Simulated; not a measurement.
**Run report: CH8SSn, geometry relaxation**

CH8SSn, computed with RKS BHLYP-D4/def2-SVP.

The input holds or restrains some coordinates. It belongs to a series of runs on one base structure; here: pulled along the bonds that form and break, towards end A. Figures and captions count atoms from 1; the log counts them from 0 in places.

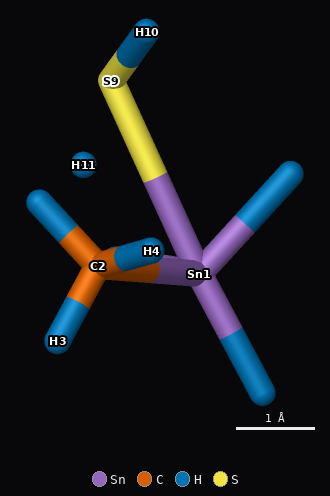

Fig. 1: The input geometry (stick view, seen at a tilt; atoms are numbered from 1 in the order of the input). Sticks mark near contacts.

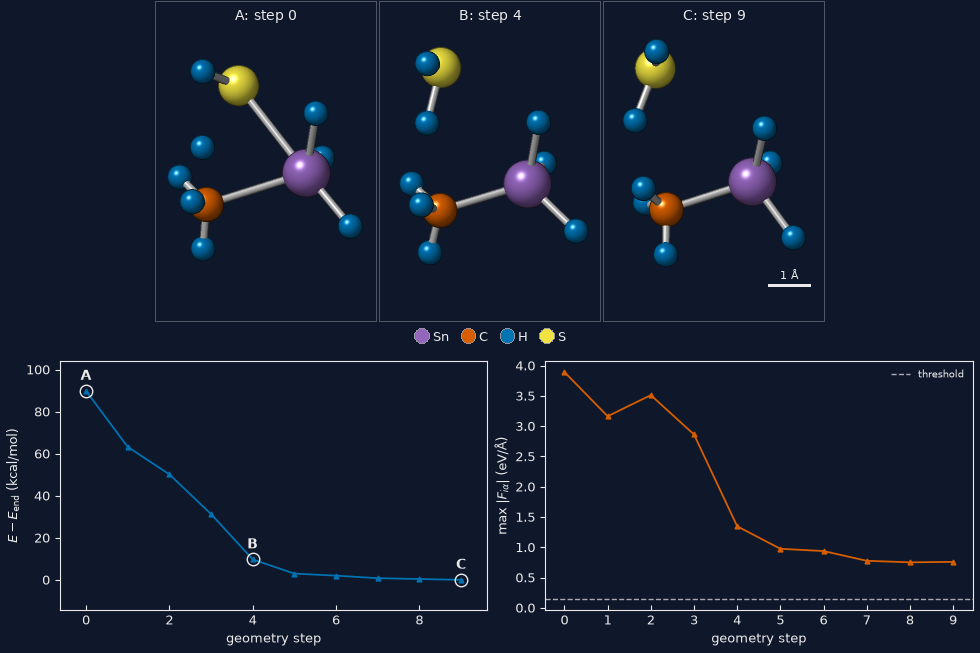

Fig. 2: Frames of the restrained relaxation (ball-and-stick view, seen at a tilt) above the curves, on which the letters mark them (the first geometry is step 0 here and step 1 in the log).

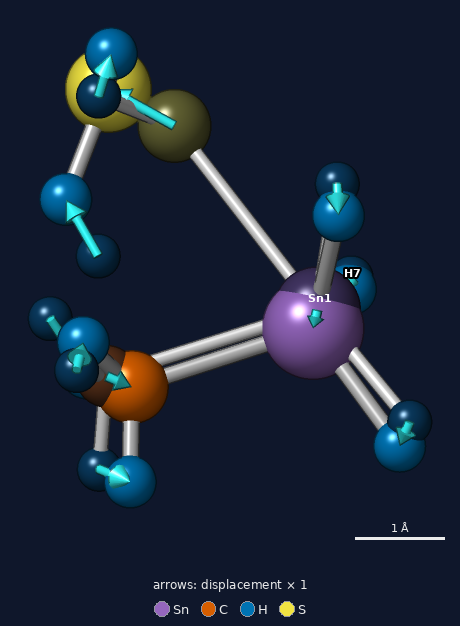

Fig. 3: Start (faint) and end (solid) with the displacements as teal arrows, at true length (ball-and-stick view, seen at a tilt). The two geometries are laid on each other by the best rigid fit. After 9 geometry steps the energy has fallen by 89.9 kcal/mol. Largest force component: 3.9 eV/Å at the start, 0.76 eV/Å at the end. The largest move after the best rigid fit is that of S9, 0.85 Å. By element the largest moves are S 0.85 Å, H 0.82 Å, C 0.31 Å, Sn 0.21 Å. Among the contacts that change: Sn1–S9 2.740 → 3.644 Å, S9–H11 1.766 → 1.374 Å, Sn1–C2 2.500 → 2.154 Å, S9–H10 1.400 → 1.340 Å. New bonds form: S9–H11 (1.77 → 1.37 Å). Bonds break: Sn1–S9 (2.74 → 3.64 Å). Among the angles that change: C2–Sn1–H8 109.5° → 106.9°, Sn1–C2–H4 109.5° → 111.8°. (Atoms are counted from 1 in the order of the input.)

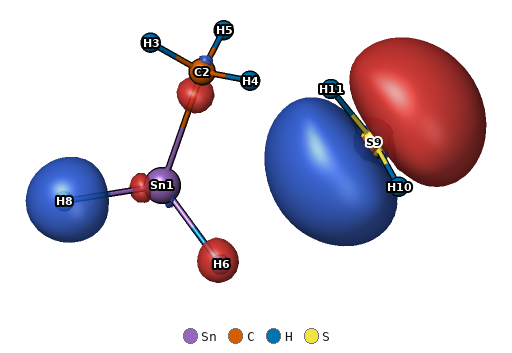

Fig. 4: One frontier orbital at ±0.1 Å⁻³ᐟ² (blue and red are the two phases), seen at an oblique angle. The HOMO, at −8.46 eV.

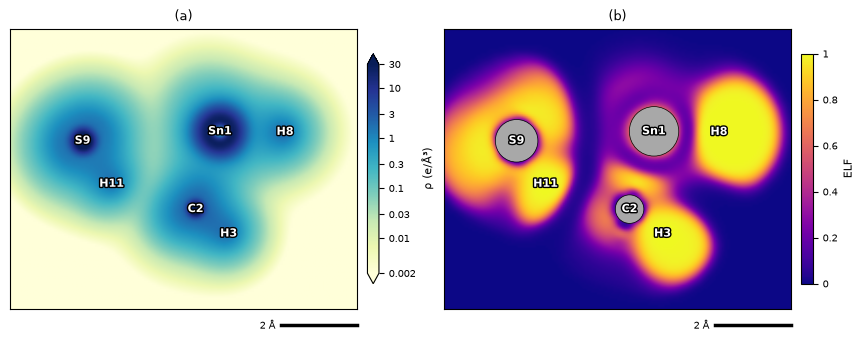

Fig. 5: (a) electron density; (b) ELF on the plane of atoms C2, Sn1 and H8. Grey discs, where drawn, cover atomic cores. Sn1···S9 (3.64 Å): ρ is about 0.06 e/Å³ halfway; the ELF is only about 0.05 between them (a non-bonded, intermolecular contact).

The input and output of the run follow.

**The input**
```yaml
crystal:
  periodic: [false, false, false]
  atoms:
    - { symbol: Sn, position_ang: [0.0, 0.0, 0.0] }
    - { symbol: C, position_ang: [0.0, 0.0, 2.5] }
    - { symbol: H, position_ang: [-0.9996, -0.3092, 2.8705] }
    - { symbol: H, position_ang: [0.7676, -0.7111, 2.8705] }
    - { symbol: H, position_ang: [0.232, 1.0203, 2.8705] }
    - { symbol: H, position_ang: [1.6408, 0.0, -0.5794] }
    - { symbol: H, position_ang: [-0.8195, 1.4198, -0.5794] }
    - { symbol: H, position_ang: [-0.8195, -1.4198, -0.5794] }
    - { symbol: S, position_ang: [1.437, 2.1671, 0.864] }
    - { symbol: H, position_ang: [2.5139, 1.7322, 1.6457] }
    - { symbol: H, position_ang: [0.7706, 1.1621, 2.1543] }
basis:
  gaussian: { orbitals: def2-SVP }
hamiltonian:
  xc: { name: BHLYP }
  dispersion: d4
relax:
  f_tol: 0.15
  max_steps: 25
  restrain:
    - { distance: [0, 8], at: 3.64, k: 30.0 }
    - { distance: [10, 1], at: 2.31, k: 30.0 }
    - { distance: [0, 1], at: 2.15, k: 30.0 }
    - { distance: [10, 8], at: 1.4, k: 30.0 }
output:
  orbitals: {}
```

Launched with:
```bash
dft run input.yaml --threads 2 --pin off --max-ram 3072MiB --backend cpu --events-out ev --progress --plain --runs-dir out
```

**Output**
```
The last accepted step is kept in [file] (removed where the run ends without a failure and the disk answers)
Engine: dft, aarch64-unknown-linux-gnu
Functional definition: BHLYP
  parameter a = 0.5
  exchange = (1 - a)*b88_x + a*exact_x
  correlation = lyp_c
1150 factors; integrals over basis functions are off by at most 3.5e-4 eV
mean field evaluation 1: about -17819.6898 eV, gradient 3.1e1 eV
mean field evaluation 2: about -17820.0663 eV, gradient 2.8e1 eV
mean field evaluation 4: about -17822.1507 eV, gradient 1.4e0 eV
mean field evaluation 8: about -17822.2166 eV, gradient 2.6e-2 eV
mean field -17822.21663684 eV, -654.9543810715 hartree, gradient 8.7e-5 eV, S^2 0.000000; 0 other end points of the search recorded, 0 dependent functions left out
the calculation of the forces begins
reference -17822.21681726 eV, -654.9543877017 hartree; 26, 26 occupied and 72, 72 virtual orbitals, 1150 factors
relax step   1: F+E_penalty+E_count = -17822.53162860 eV  Δ(F+E_penalty+E_count) = +0.000e0 eV  max|allowed force component| = 3.894e0 eV/Å  E_restraint = 27.43914541 eV  max|allowed force component, restraints' pulls added| = 2.949e1 eV/Å  Δτ_max = 0.0000 Å  (25 SCF iters, accepted)
  distance Sn 0 - S 8 = 2.7400 Å
  distance H 10 - C 1 = 1.4366 Å
  distance Sn 0 - C 1 = 2.5000 Å
  distance H 10 - S 8 = 1.7661 Å
these checks for a lower state are left out or cut short: starts, cluster_reference, orbital_swaps, neighbouring_geometries, increment
1150 factors; integrals over basis functions are off by at most 8.0e-4 eV
mean field evaluation 16: about -17822.5471 eV, gradient 1.8e1 eV
mean field -17823.37366994 eV, -654.9969012536 hartree, gradient 9.2e-6 eV, S^2 0.000000; 0 other end points of the search recorded, 0 dependent functions left out
[... from here on the field's lines of each further geometry are left out, up to the last ...]
relax step   2: F+E_penalty+E_count = -17823.68567777 eV  Δ(F+E_penalty+E_count) = -1.154e0 eV  max|allowed force component| = 3.164e0 eV/Å  E_restraint = 12.61787530 eV  max|allowed force component, restraints' pulls added| = 2.113e1 eV/Å  Δτ_max = 0.1949 Å  (34 SCF iters, accepted)
relax step   3: F+E_penalty+E_count = -17824.25276113 eV  Δ(F+E_penalty+E_count) = -5.671e-1 eV  max|allowed force component| = 3.512e0 eV/Å  E_restraint = 4.67606043 eV  max|allowed force component, restraints' pulls added| = 1.125e1 eV/Å  Δτ_max = 0.1948 Å  (29 SCF iters, accepted)
relax step   4: F+E_penalty+E_count = -17825.07077286 eV  Δ(F+E_penalty+E_count) = -8.180e-1 eV  max|allowed force component| = 2.863e0 eV/Å  E_restraint = 0.83068977 eV  max|allowed force component, restraints' pulls added| = 4.430e0 eV/Å  Δτ_max = 0.1948 Å  (29 SCF iters, accepted)
relax step   5: F+E_penalty+E_count = -17826.00678611 eV  Δ(F+E_penalty+E_count) = -9.360e-1 eV  max|allowed force component| = 1.347e0 eV/Å  E_restraint = 0.04882115 eV  max|allowed force component, restraints' pulls added| = 1.387e0 eV/Å  Δτ_max = 0.1947 Å  (29 SCF iters, accepted)
relax step   6: F+E_penalty+E_count = -17826.29924181 eV  Δ(F+E_penalty+E_count) = -2.925e-1 eV  max|allowed force component| = 9.751e-1 eV/Å  E_restraint = 0.00830165 eV  max|allowed force component, restraints' pulls added| = 4.813e-1 eV/Å  Δτ_max = 0.1948 Å  (27 SCF iters, accepted)
relax step   7: F+E_penalty+E_count = -17826.34111675 eV  Δ(F+E_penalty+E_count) = -4.187e-2 eV  max|allowed force component| = 9.375e-1 eV/Å  E_restraint = 0.00735986 eV  max|allowed force component, restraints' pulls added| = 5.668e-1 eV/Å  Δτ_max = 0.1909 Å  (27 SCF iters, accepted)
relax step   8: F+E_penalty+E_count = -17826.39367321 eV  Δ(F+E_penalty+E_count) = -5.256e-2 eV  max|allowed force component| = 7.768e-1 eV/Å  E_restraint = 0.01344453 eV  max|allowed force component, restraints' pulls added| = 1.414e-1 eV/Å  Δτ_max = 0.2000 Å  (27 SCF iters, accepted)
relax step   9: F+E_penalty+E_count = -17826.41075067 eV  Δ(F+E_penalty+E_count) = -1.708e-2 eV  max|allowed force component| = 7.517e-1 eV/Å  E_restraint = 0.01754853 eV  max|allowed force component, restraints' pulls added| = 5.020e-1 eV/Å  Δτ_max = 0.1919 Å  (27 SCF iters, accepted)
the calculation of the forces begins
reference -17826.14574921 eV, -655.0987732878 hartree; 26, 26 occupied and 72, 72 virtual orbitals, 1150 factors
relax step  10: F+E_penalty+E_count = -17826.42798457 eV  Δ(F+E_penalty+E_count) = -1.723e-2 eV  max|allowed force component| = 7.587e-1 eV/Å  E_restraint = 0.01180321 eV  max|allowed force component, restraints' pulls added| = 6.236e-2 eV/Å  Δτ_max = 0.1998 Å  (28 SCF iters, accepted)
  distance Sn 0 - S 8 = 3.6438 Å
  distance H 10 - C 1 = 2.3188 Å
  distance Sn 0 - C 1 = 2.1542 Å
  distance H 10 - S 8 = 1.3740 Å
1150 factors; integrals over basis functions are off by at most 4.8e-4 eV
mean field -17826.14556222 eV, -655.0987664161 hartree, gradient 1.4e-5 eV, S^2 0.000000; 1 other end points of the search recorded, 0 dependent functions left out
the calculation of the forces begins
reference -17826.14574921 eV, -655.0987732878 hartree; 26, 26 occupied and 72, 72 virtual orbitals, 1150 factors
Total energy: -17826.42817156 eV, -655.1091521177 hartree
Atom 0 at    -0.142791    -0.136617     0.117528 Å, force    -0.062797    -0.112146    -0.109418 eV/Å
Atom 1 at    -0.163432    -0.101961     2.271349 Å, force    -0.210435    -0.206213     0.156484 eV/Å
Atom 2 at    -0.836210    -0.882164     2.634314 Å, force    -0.004058     0.001399     0.001636 eV/Å
Atom 3 at     0.825801    -0.295953     2.689186 Å, force     0.026904     0.006092    -0.033741 eV/Å
Atom 4 at    -0.533780     0.856154     2.638338 Å, force    -0.024402    -0.005342     0.017719 eV/Å
Atom 5 at     1.442945    -0.318855    -0.474846 Å, force     0.031082    -0.001431    -0.024748 eV/Å
Atom 6 at    -0.881812     1.254290    -0.528007 Å, force     0.001759     0.008815    -0.005206 eV/Å
Atom 7 at    -1.050782    -1.508331    -0.367179 Å, force     0.000114     0.003207    -0.027507 eV/Å
Atom 8 at     1.868232     2.608398     1.420455 Å, force    -0.337120    -0.451284     0.582358 eV/Å
Atom 9 at     2.962219     1.837221     1.352024 Å, force    -0.000126    -0.001770    -0.005678 eV/Å
Atom 10 at     1.232908     1.749218     2.284138 Å, force     0.579081     0.758674    -0.551901 eV/Å
Dipole moment:     0.109271    -0.141652     0.250835 e Å
```

**Trajectory as extended XYZ (Å, eV, eV/Å), 10 frames, from step=1 to step=10**
```
11
Properties=species:S:1:pos:R:3:forces:R:3 step=1 energy=-17822.53163
Sn    0.0000    0.0000    0.0000    0.5371  -0.0484   0.4535
C     0.0000    0.0000    2.5000   -0.4168  -2.7345  -1.6322
H    -0.9996   -0.3092    2.8705    0.5035   0.6866   0.0375
H     0.7676   -0.7111    2.8705   -0.3921   0.5652  -0.1681
H     0.2320    1.0203    2.8705   -1.5753  -0.0923   2.5198
H     1.6408    0.0000   -0.5794   -0.6886  -0.9415  -0.1303
H    -0.8195    1.4198   -0.5794   -0.1237  -0.5711   0.2313
H    -0.8195   -1.4198   -0.5794   -0.1216  -0.0002   0.4089
S     1.4370    2.1671    0.8640    1.4980   0.5743   3.3401
H     2.5139    1.7322    1.6457   -0.5422   0.5203  -1.1664
H     0.7706    1.1621    2.1543    1.3217   2.0415  -3.8943
11
Properties=species:S:1:pos:R:3:forces:R:3 step=2 energy=-17823.68568
Sn   -0.0763   -0.1223    0.0266    1.7379   2.3900   0.9184
C    -0.0508   -0.0881    2.4486    1.2109   0.9769  -0.6712
H    -1.0091   -0.3127    2.8763   -0.5829  -0.3042   0.3073
H     0.7617   -0.7130    2.8689   -0.5779  -0.0300  -0.3448
H     0.2204    0.9962    2.8659   -1.4541  -2.2221   0.1082
H     1.6294   -0.0097   -0.5789   -1.3410  -0.7276   0.3576
H    -0.8192    1.4102   -0.5755    0.1651  -1.1968   0.5080
H    -0.8249   -1.4270   -0.5781   -0.8694  -1.3473  -0.3112
S     1.5059    2.2859    0.9705   -0.0899  -0.7340   2.8093
H     2.5254    1.7314    1.6472    0.6919   0.3877  -0.5180
H     0.8608    1.3105    2.0657    1.1096   2.8074  -3.1635
11
Properties=species:S:1:pos:R:3:forces:R:3 step=3 energy=-17824.25276
Sn   -0.1254   -0.1974    0.0637    2.2876   3.5125   0.9472
C    -0.0958   -0.1627    2.4041    2.4765   2.8314   0.0554
H    -1.0241   -0.3239    2.8816   -1.1964  -0.7866   0.4701
H     0.7530   -0.7174    2.8628   -0.8279  -0.3581  -0.5228
H     0.2024    0.9555    2.8519   -1.4396  -2.8865  -1.0071
H     1.6091   -0.0164   -0.5706   -1.5584  -0.6987   0.5793
H    -0.8152    1.3917   -0.5674    0.2106  -1.4536   0.6410
H    -0.8396   -1.4508   -0.5863   -1.1651  -1.9105  -0.6966
S     1.5645    2.3775    1.0501   -0.6236  -0.5075   1.7564
H     2.5435    1.7342    1.6449    1.5524   0.0813  -0.2067
H     0.9511    1.4710    2.0024    0.2839   2.1763  -2.0162
11
Properties=species:S:1:pos:R:3:forces:R:3 step=4 energy=-17825.07077
Sn   -0.1540   -0.2384    0.1187    1.8500   2.8629   0.0112
C    -0.1139   -0.1978    2.3561    1.6014   2.6882   1.2059
H    -1.0457   -0.3516    2.8765   -0.4974  -0.7612  -0.0503
H     0.7286   -0.7369    2.8384   -0.7149  -0.5031  -0.5798
H     0.1624    0.8817    2.8127   -1.0246  -2.2471  -1.3422
H     1.5532   -0.0407   -0.5447   -1.3302  -0.6038   0.6588
H    -0.8090    1.3375   -0.5423    0.1154  -1.2986   0.6625
H    -0.8707   -1.5019   -0.6044   -0.7280  -1.1886  -0.3412
S     1.6599    2.5251    1.1339   -0.2206  -0.4508   1.0023
H     2.6025    1.7415    1.6309    1.3701   0.1543  -0.3584
H     1.0100    1.6430    1.9614   -0.4211   1.3478  -0.8688
11
Properties=species:S:1:pos:R:3:forces:R:3 step=5 energy=-17826.00679
Sn   -0.1297   -0.2050    0.1480    0.3859   0.6820  -0.2509
C    -0.1136   -0.1866    2.3294    0.4045   0.8120   1.0760
H    -1.0595   -0.4107    2.8339   -0.0154  -0.4083  -0.3838
H     0.6896   -0.7922    2.7849   -0.3925  -0.1942  -0.4357
H     0.1168    0.8303    2.7410   -0.3849  -0.7566  -0.5317
H     1.4705   -0.1040   -0.4825   -0.1339  -0.2941   0.2370
H    -0.8219    1.2450   -0.4822   -0.1639  -0.2688   0.2572
H    -0.8909   -1.5291   -0.5830   -0.1780  -0.2600   0.1557
S     1.7747    2.6560    1.2211   -0.2199  -1.0716   0.9824
H     2.7137    1.7624    1.5851    0.4516   0.4129  -0.3666
H     0.9735    1.7953    1.9418    0.2465   1.3467  -0.7396
11
Properties=species:S:1:pos:R:3:forces:R:3 step=6 energy=-17826.29924
Sn   -0.1087   -0.1588    0.1391    0.1751   0.1812  -0.1682
C    -0.1051   -0.1518    2.2957   -0.6333  -0.5375   0.7550
H    -1.0809   -0.5211    2.6749    0.4702   0.0961  -0.2657
H     0.6700   -0.8203    2.6932   -0.0991   0.0743  -0.1586
H     0.0393    0.8221    2.7749   -0.1032  -0.1530  -0.1642
H     1.5236   -0.2090   -0.4016   -0.2596  -0.0173  -0.0165
H    -0.9279    1.2479   -0.4083    0.0996  -0.1804  -0.0118
H    -0.9204   -1.5479   -0.4525   -0.0015   0.0254   0.1010
S     1.8559    2.6914    1.2729   -0.4085  -0.6872   0.6136
H     2.8500    1.8095    1.5222   -0.2148   0.2259  -0.0724
H     0.9276    1.8995    1.9268    0.9751   0.9726  -0.6120
11
Properties=species:S:1:pos:R:3:forces:R:3 step=7 energy=-17826.34112
Sn   -0.1068   -0.1284    0.1513   -0.0673  -0.0275  -0.1449
C    -0.1412   -0.1429    2.3085   -0.4210  -0.5370   0.6873
H    -1.0624   -0.6684    2.6479    0.5668   0.2814  -0.2390
H     0.7244   -0.7126    2.6875   -0.2779   0.2203  -0.1001
H    -0.1492    0.8436    2.7968   -0.0436  -0.2982  -0.2193
H     1.4964   -0.2006   -0.4282   -0.0576  -0.0088   0.0021
H    -0.9250    1.2507   -0.4299    0.0286  -0.0243  -0.0313
H    -0.9285   -1.5298   -0.3900   -0.0191  -0.0062   0.0243
S     1.9032    2.6822    1.2851   -0.5081  -0.6664   0.5591
H     2.9185    1.8249    1.5046   -0.1189   0.1292  -0.0444
H     0.9938    1.8426    1.9037    0.9181   0.9375  -0.4938
11
Properties=species:S:1:pos:R:3:forces:R:3 step=8 energy=-17826.39367
Sn   -0.1237   -0.1183    0.1529   -0.0501  -0.2348  -0.2107
C    -0.1559   -0.1495    2.3052   -0.2227  -0.1432   0.2656
H    -0.9846   -0.7925    2.6219    0.1057   0.0545  -0.0091
H     0.7701   -0.5563    2.7242   -0.0650   0.0663  -0.0864
H    -0.3358    0.8437    2.7247   -0.0277  -0.0948   0.0277
H     1.4715   -0.2417   -0.4308   -0.0027  -0.0001  -0.0291
H    -0.9024    1.2677   -0.4583    0.0112   0.0062   0.0150
H    -0.9883   -1.5071   -0.3608   -0.0032   0.0184  -0.0320
S     1.9091    2.6692    1.3276   -0.4386  -0.4559   0.4345
H     2.9746    1.8665    1.4564    0.0107   0.0066  -0.0171
H     1.0886    1.7797    1.9744    0.6824   0.7768  -0.3583
11
Properties=species:S:1:pos:R:3:forces:R:3 step=9 energy=-17826.41075
Sn   -0.1289   -0.1281    0.1492   -0.1491  -0.0924  -0.2484
C    -0.1888   -0.1259    2.3017   -0.0200  -0.1459   0.5187
H    -0.9070   -0.8982    2.6252    0.2956   0.2589  -0.0445
H     0.8086   -0.3762    2.7113   -0.5020   0.1130  -0.1035
H    -0.5272    0.8436    2.7115    0.1521  -0.4295  -0.1935
H     1.4599   -0.2778   -0.4493    0.0046  -0.0024   0.0314
H    -0.8816    1.2707   -0.4651    0.0071   0.0061  -0.0262
H    -1.0150   -1.4986   -0.3800    0.0035   0.0135  -0.0007
S     1.9169    2.6428    1.3604   -0.3334  -0.5214   0.4890
H     3.0100    1.8612    1.3800   -0.0935   0.0485  -0.0022
H     1.1765    1.7477    2.0925    0.6351   0.7517  -0.4202
11
Properties=species:S:1:pos:R:3:forces:R:3 step=10 energy=-17826.42798
Sn   -0.1428   -0.1366    0.1175   -0.0628  -0.1121  -0.1094
C    -0.1634   -0.1020    2.2713   -0.2104  -0.2062   0.1565
H    -0.8362   -0.8822    2.6343   -0.0041   0.0014   0.0016
H     0.8258   -0.2960    2.6892    0.0269   0.0061  -0.0337
H    -0.5338    0.8562    2.6383   -0.0244  -0.0053   0.0177
H     1.4429   -0.3189   -0.4748    0.0311  -0.0014  -0.0247
H    -0.8818    1.2543   -0.5280    0.0018   0.0088  -0.0052
H    -1.0508   -1.5083   -0.3672    0.0001   0.0032  -0.0275
S     1.8682    2.6084    1.4205   -0.3371  -0.4513   0.5824
H     2.9622    1.8372    1.3520   -0.0001  -0.0018  -0.0057
H     1.2329    1.7492    2.2841    0.5791   0.7587  -0.5519
```

**Results in brief**

| quantity | value |
| --- | --- |
| outcome | converged under the restraints of the input |
| total energy | −17826.4282 eV |
| mean-field energy | −17826.1457 eV |
| largest force (length of the vector) at the end, held atoms and coordinates included | 1.103 eV/Å |
| hardware | 2 threads of Arm Neoverse V2, 24 GiB of memory available, shared host |
| wall time | 32 s (CPU time 61 s) |
| peak memory | 0.22 GiB |
